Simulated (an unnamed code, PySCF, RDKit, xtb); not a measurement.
**C5H9F2N: which of the isomers drawn lies lowest?**

A sample of isomers of C5H9F2N is drawn. Aim: find which of them has the lowest free energy at 298.15 K, then its properties. The sample is small against all isomers, and the most stable one of this formula need not be in it.

Plan: many cheap relaxations first (GFN2-xTB), then density-functional screening, relaxation at PBE-D3(BJ)/def2-SVP, vibrations (at GFN2-xTB) and a final energy. The numbers are computed, not measured.

## Step 1: Candidates

Isomers were taken from a list of plausible structures; this is a sample, not all of them. That gives 14 candidates.

```tsv
label	SMILES	spin
c003	CN1C[C@@H](F)[C@@H](F)C1	singlet
c144	CC(=N)C[C@H](F)CF	singlet
c150	CN(C)C1[C@@H](F)[C@@H]1F	singlet
c161	CC[C@]1(C(F)F)CN1	singlet
c228	N[C@H](C(F)F)C1CC1	singlet
c242	C=CC(F)(F)[C@H](C)N	singlet
c287	FC[C@H](F)CN1CC1	singlet
c345	C=C[C@H](NC)C(F)F	singlet
c355	CC(F)(F)[C@@H]1CCN1	singlet
c424	CC(=N)C(CF)CF	singlet
c533	C[C@]1(C(F)F)CCN1	singlet
c729	FC[C@@H]1C[C@H](F)CN1	singlet
c839	N[C@@H]1CC[C@H]1C(F)F	singlet
c901	FC(F)[C@@H]1CCNC1	singlet
```

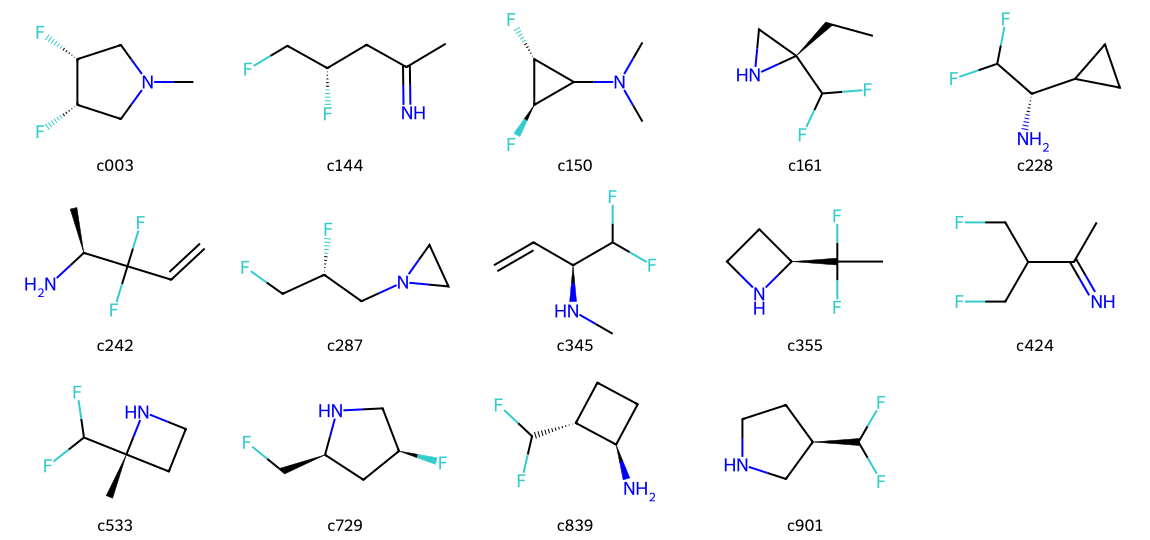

Structural formulas of the candidates.

Candidates are built by distance geometry, with a force field where one applies, in up to four conformers (letters a to d).

## Step 2: Search with GFN2-xTB

All 52 starts are relaxed the same way. One of them, c345b (taken from a list of plausible isomers, embedded by distance geometry and MMFF94), in full:

Input file start.xyz:

```xyz
17
c345b
C     -0.785380     2.276599     1.884893
C     -1.013359     1.031380     1.421628
C      0.020476     0.097164     0.817541
C     -0.238841     0.944378    -1.459540
C      0.196049    -1.177617     1.634504
F     -0.997146    -1.817137     1.741566
F      0.608155    -0.884843     2.913119
N     -0.333867    -0.160116    -0.575452
H     -1.605841     2.849355     2.306825
H      0.159447     2.768763     1.791076
H     -2.016137     0.623833     1.584187
H      1.010851     0.618791     0.860618
H     -1.253977    -0.537242    -0.613353
H     -1.007292     1.752179    -1.218257
H      0.733873     1.430901    -1.460851
H     -0.444084     0.631157    -2.498160
H      0.900030    -1.832439     1.188587
```

Started as:

```console
$ xtb start.xyz --gfn 2 --opt
```

Standard output (excerpt; [...] marks lines left out):

```text
* xtb version 6.7.1
[...]
          :  # basis functions                  41          :
[...]
          :  # electrons                        48          :
[...]
          :  Hamiltonian                  GFN2-xTB          :
[...]
          :  net charge                          0          :
          :  unpaired electrons                  0          :
[...]
   *** convergence criteria satisfied after 11 iterations ***
[...]
   *** GEOMETRY OPTIMIZATION CONVERGED AFTER 9 ITERATIONS ***
[...]
   *** convergence criteria satisfied after 3 iterations ***
[...]
         ::                     SUMMARY                     ::
         :::::::::::::::::::::::::::::::::::::::::::::::::::::
         :: total energy             -27.644259369937 Eh    ::
         :: gradient norm              0.000846706667 Eh/a0 ::
         :: HOMO-LUMO gap              4.173379715387 eV    ::
         ::.................................................::
         :: SCC energy               -27.920723692330 Eh    ::
         :: -> isotropic ES            0.035461521512 Eh    ::
         :: -> anisotropic ES          0.002450121985 Eh    ::
         :: -> anisotropic XC          0.003973244085 Eh    ::
         :: -> dispersion             -0.010826101903 Eh    ::
         :: repulsion energy           0.276464322394 Eh    ::
         :: add. restraining           0.000000000000 Eh    ::
         :: total charge               0.000000000000 e     ::
         :::::::::::::::::::::::::::::::::::::::::::::::::::::
[...]
        24        2.0000           -0.3774308             -10.2704 (HOMO)
        25                         -0.2240619              -6.0970 (LUMO)
[...]
          | TOTAL ENERGY              -27.644259369937 Eh   |
          | GRADIENT NORM               0.000846706667 Eh/α |
          | HOMO-LUMO GAP               4.173379715387 eV   |
           -------------------------------------------------
[...]
```

## Step 3: What the search left

52 of the 52 relaxations converged; 1 ended on a minimum already found. 51 distinct structures remain, the lowest 22 here:

```tsv
label	start	SMILES after	spin	energy (kcal/mol)
c901c	drawn	FC(F)[C@@H]1CCNC1	singlet	0.0
c901d	drawn	FC(F)[C@@H]1CCNC1	singlet	0.7
c729a	drawn	FC[C@@H]1C[C@H](F)CN1	singlet	1.3
c729b	drawn	FC[C@@H]1C[C@H](F)CN1	singlet	1.3
c901b	drawn	FC(F)[C@@H]1CCNC1	singlet	1.4
c901a	drawn	FC(F)[C@@H]1CCNC1	singlet	1.9
c003a	drawn	CN1C[C@@H](F)[C@@H](F)C1	singlet	3.1
c729c	drawn	FC[C@@H]1C[C@H](F)CN1	singlet	3.6
c003b	drawn	CN1C[C@@H](F)[C@@H](F)C1	singlet	4.6
c355a	drawn	CC(F)(F)[C@@H]1CCN1	singlet	14.0
c533c	drawn	C[C@]1(C(F)F)CCN1	singlet	14.1
c533d	drawn	C[C@]1(C(F)F)CCN1	singlet	14.2
c533a	drawn	C[C@]1(C(F)F)CCN1	singlet	14.3
c355b	drawn	CC(F)(F)[C@@H]1CCN1	singlet	14.4
c355d	drawn	CC(F)(F)[C@@H]1CCN1	singlet	14.8
c533b	drawn	C[C@]1(C(F)F)CCN1	singlet	15.0
c839d	drawn	N[C@@H]1CC[C@H]1C(F)F	singlet	15.2
c839c	drawn	N[C@@H]1CC[C@H]1C(F)F	singlet	15.8
c355c	drawn	CC(F)(F)[C@@H]1CCN1	singlet	15.9
c839b	drawn	N[C@@H]1CC[C@H]1C(F)F	singlet	15.9
c424a	drawn	CC(=N)C(CF)CF	singlet	18.4
c144b	drawn	CC(=N)C[C@H](F)CF	singlet	19.0
```

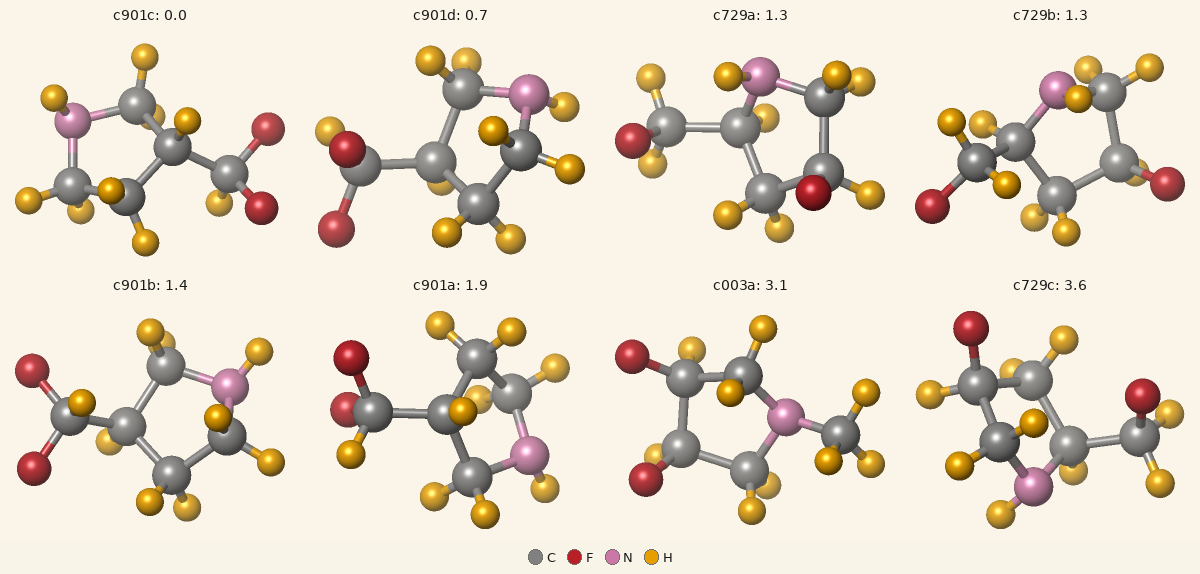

The 8 lowest minima that did not fall apart, with their GFN2-xTB energies in kcal/mol.

## Step 4: Screening with a density functional

A choice of the minima (the low ones first, few conformers of a pattern, up to a cap) and the lowest that fell apart get a single point at r2SCAN-D4/def2-SVP on the tight-binding geometry, and one at HF/STO-3G for comparison. The lowest singlets are also tried as triplets at the same geometry (label ending in t). Within 30 kcal/mol but not screened, among others: c901b, c901a, c729c, c533a, c355d, c533b, c355c, c839b, c161a, c161c and 22 more. The first, c901c:

Input file input.yaml:

```yaml
crystal:
  periodic: [false, false, false]
  atoms:
    - {symbol: C, position_ang: [-0.188230, 0.874337, 1.327580]}
    - {symbol: C, position_ang: [0.433580, 0.934675, -0.056642]}
    - {symbol: C, position_ang: [-0.629879, 1.153088, -1.147985]}
    - {symbol: C, position_ang: [-0.646413, -0.187051, -1.910256]}
    - {symbol: C, position_ang: [1.090343, -0.423981, -0.433026]}
    - {symbol: F, position_ang: [-0.721410, 2.073365, 1.675624]}
    - {symbol: F, position_ang: [0.748401, 0.597750, 2.269540]}
    - {symbol: N, position_ang: [0.697103, -0.726630, -1.796256]}
    - {symbol: H, position_ang: [-0.984151, 0.118318, 1.416592]}
    - {symbol: H, position_ang: [1.172197, 1.739587, -0.048580]}
    - {symbol: H, position_ang: [-0.330097, 1.962331, -1.813535]}
    - {symbol: H, position_ang: [-1.602465, 1.402116, -0.727960]}
    - {symbol: H, position_ang: [-1.328935, -0.889513, -1.423273]}
    - {symbol: H, position_ang: [-0.939591, -0.081675, -2.953066]}
    - {symbol: H, position_ang: [1.311238, -0.243640, -2.446045]}
    - {symbol: H, position_ang: [2.173338, -0.410281, -0.326835]}
    - {symbol: H, position_ang: [0.692994, -1.212227, 0.214720]}
basis:
  gaussian:
    orbitals: def2-SVP
hamiltonian:
  xc: {name: r2SCAN}
  dispersion: d4
scf:
  lower_state_search: "off"
```

Started as:

```console
$ dft run input.yaml --threads 4 --pin off --max-ram 7830MiB --events-out events.jsonl --progress --plain --runs-dir runs
```

Standard output (excerpt; [...] marks lines left out):

```text
Warning: RAYON_NUM_THREADS=4 ignored (pool sized by the plan → 4); use --threads N
Functional definition: r2SCAN
  name "r2SCAN"
[...]
1780 factors; their error is unknown
[...]
mean field -12239.83344126 eV, -449.8055825094 hartree, gradient 5.5e-6 eV, S^2 0.000000; 0 other end points of the search recorded, 0 dependent functions left out
reference -12239.83345104 eV, -449.8055828687 hartree; 32, 32 occupied and 125, 125 virtual orbitals, 1780 factors
Total energy: -12239.93588251 eV, -449.8093471557 hartree
Checks for a lower state left out: stability, starts, cluster_reference, orbital_swaps, neighbouring_geometries, increment
```

It took 2.4 s on 4 threads of Arm Neoverse V1, shared host; peak memory 0.22 GiB.

Relative energies in kcal/mol, each column from its lowest structure that stays in one piece:

```tsv
label	SMILES	spin	GFN2-xTB	HF/STO-3G	r2SCAN-D4/def2-SVP
c901d	FC(F)[C@@H]1CCNC1	singlet	0.7	0.0	0.0
c901c	FC(F)[C@@H]1CCNC1	singlet	0.0	0.2	0.3
c729a	FC[C@@H]1C[C@H](F)CN1	singlet	1.3	4.6	7.1
c729b	FC[C@@H]1C[C@H](F)CN1	singlet	1.3	5.8	8.9
c144b	CC(=N)C[C@H](F)CF	singlet	19.0	38.3	12.2
c355b	CC(F)(F)[C@@H]1CCN1	singlet	14.4	18.0	12.3
c355a	CC(F)(F)[C@@H]1CCN1	singlet	14.0	18.3	12.6
c424a	CC(=N)C(CF)CF	singlet	18.4	39.1	12.6
c839d	N[C@@H]1CC[C@H]1C(F)F	singlet	15.2	21.9	12.8
c003a	CN1C[C@@H](F)[C@@H](F)C1	singlet	3.1	6.5	13.5
c144a	CC(=N)C[C@H](F)CF	singlet	19.2	39.2	14.2
c424b	CC(=N)C(CF)CF	singlet	19.7	40.6	14.3
c839c	N[C@@H]1CC[C@H]1C(F)F	singlet	15.8	22.8	14.8
c533c	C[C@]1(C(F)F)CCN1	singlet	14.1	20.4	14.8
c533d	C[C@]1(C(F)F)CCN1	singlet	14.2	21.4	15.1
c003b	CN1C[C@@H](F)[C@@H](F)C1	singlet	4.6	9.2	15.9
c901dt	FC(F)[C@@H]1CCNC1	triplet	–	–	143.6
c729at	FC[C@@H]1C[C@H](F)CN1	triplet	–	–	164.1
```

## Step 5: Refinement at PBE-D3(BJ)/def2-SVP

6 candidates are relaxed at PBE-D3(BJ)/def2-SVP (chosen among the lowest in one piece, one conformer a pattern). The first, c901d:

Input file input.yaml:

```yaml
crystal:
  periodic: [false, false, false]
  atoms:
    - {symbol: C, position_ang: [1.235027, 0.273117, 1.995782]}
    - {symbol: C, position_ang: [0.614047, 0.144901, 0.613723]}
    - {symbol: C, position_ang: [-0.290699, -1.095992, 0.484870]}
    - {symbol: C, position_ang: [0.436404, -1.969649, -0.556306]}
    - {symbol: C, position_ang: [1.699544, -0.067625, -0.479589]}
    - {symbol: F, position_ang: [0.281894, 0.501462, 2.935991]}
    - {symbol: F, position_ang: [1.863259, -0.866916, 2.371640]}
    - {symbol: "N", position_ang: [1.177721, -1.052092, -1.406333]}
    - {symbol: H, position_ang: [1.967861, 1.093323, 2.063064]}
    - {symbol: H, position_ang: [0.052271, 1.065094, 0.436229]}
    - {symbol: H, position_ang: [-0.409010, -1.611235, 1.435213]}
    - {symbol: H, position_ang: [-1.278554, -0.811338, 0.123327]}
    - {symbol: H, position_ang: [1.162315, -2.616122, -0.057997]}
    - {symbol: H, position_ang: [-0.241112, -2.585520, -1.143459]}
    - {symbol: H, position_ang: [0.538684, -0.604273, -2.058006]}
    - {symbol: H, position_ang: [1.970693, 0.854363, -0.991928]}
    - {symbol: H, position_ang: [2.596766, -0.492167, -0.018869]}
basis:
  gaussian:
    orbitals: def2-SVP
hamiltonian:
  xc: {name: PBE}
  dispersion: d3bj
scf:
  lower_state_search: "off"
relax:
  f_tol: 0.006
```

Started as:

```console
$ dft run input.yaml --threads 4 --pin off --max-ram 7830MiB --events-out events.jsonl --progress --plain --runs-dir runs
```

Standard output (excerpt; [...] marks lines left out):

```text
Warning: RAYON_NUM_THREADS=4 ignored (pool sized by the plan → 4); use --threads N
[...]
Functional definition: PBE
  name "PBE"
[...]
1780 factors; their error is unknown
[...]
mean field -12232.15513946 eV, -449.5234101227 hartree, gradient 4.0e-6 eV, S^2 0.000000; 0 other end points of the search recorded, 0 dependent functions left out
[...]
reference -12232.15517225 eV, -449.5234113278 hartree; 32, 32 occupied and 125, 125 virtual orbitals, 1780 factors
[...]
Atom 13 at    -0.179275    -2.679756    -1.068583 Å, force     0.000918     0.001218    -0.000410 eV/Å
Atom 14 at     0.566694    -0.708147    -2.079149 Å, force     0.001575     0.000665     0.000054 eV/Å
Atom 15 at     1.853572     0.910080    -1.095044 Å, force    -0.000575     0.000256     0.000162 eV/Å
Atom 16 at     2.650162    -0.309628    -0.061647 Å, force     0.000645    -0.000931     0.000397 eV/Å
Dipole moment:    -0.174675     0.290968    -0.275575 e Å
Checks for a lower state left out: stability, starts, cluster_reference, orbital_swaps, neighbouring_geometries, increment
```

Run time: 18 s. Hardware: 4 threads of Arm Neoverse V1, shared host; peak memory 0.22 GiB.

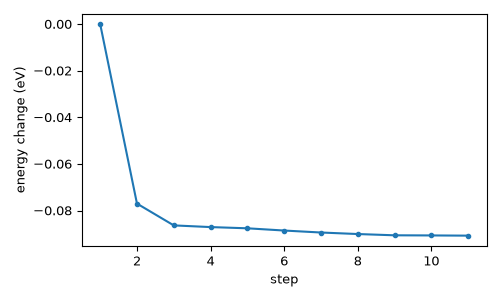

Energy along the run, all evaluated steps.

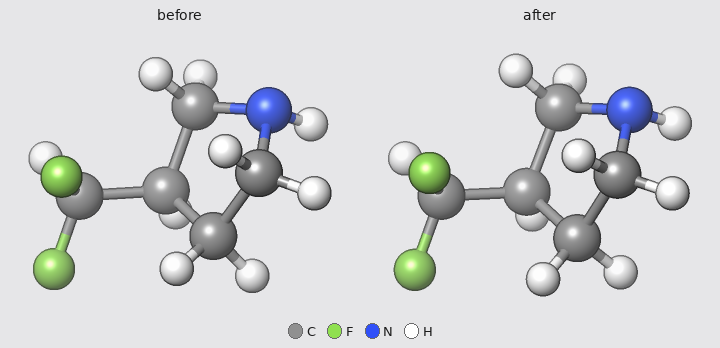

Before and after, at one scale.

After the run. Some bond lengths: C1–C2 1.519 Å, C2–C3 1.552 Å, C3–C4 1.545 Å, C2–C5 1.571 Å, C1–F6 1.371 Å, C1–F7 1.376 Å, C4–N8 1.466 Å, C5–N8 1.465 Å, C1–H9 1.116 Å, C2–H10 1.109 Å, C3–H11 1.108 Å, C3–H12 1.109 Å, C4–H13 1.112 Å, C4–H14 1.108 Å, N8–H15 1.029 Å, C5–H16 1.107 Å. Some angles: C1–C2–C3 112.4°, C1–C2–C5 112.0°, C3–C2–C5 103.8°, C2–C1–F6 110.7°, C2–C1–F7 110.4°, F6–C1–F7 107.2°, C2–C3–C4 103.3°, C3–C4–N8 106.0°, C2–C5–N8 107.9°, C4–N8–C5 104.2°.

## Step 6: After refinement

```tsv
label	spin	r2SCAN-D4/def2-SVP (kcal/mol)	PBE-D3(BJ)/def2-SVP, relaxed (kcal/mol)	time
c901d	singlet	0.0	0.0	18 s
c729a	singlet	7.1	6.1	21 s
c839d	singlet	12.8	10.4	14 s
c144b	singlet	12.2	11.0	17 s
c355b	singlet	12.3	11.1	16 s
c424a	singlet	12.6	11.4	19 s
```

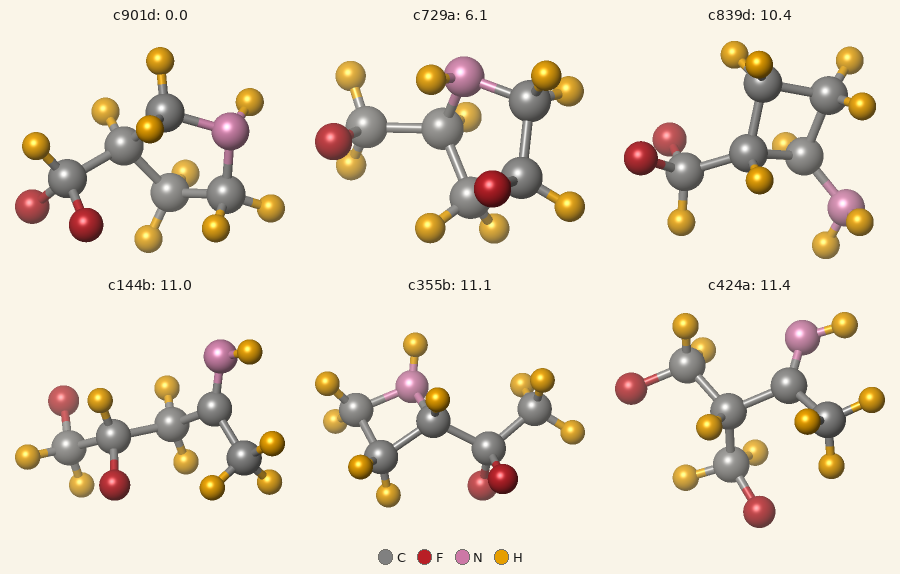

The relaxed structures, with energies at PBE-D3(BJ)/def2-SVP in kcal/mol.

(Continued in part 2 of 3.)
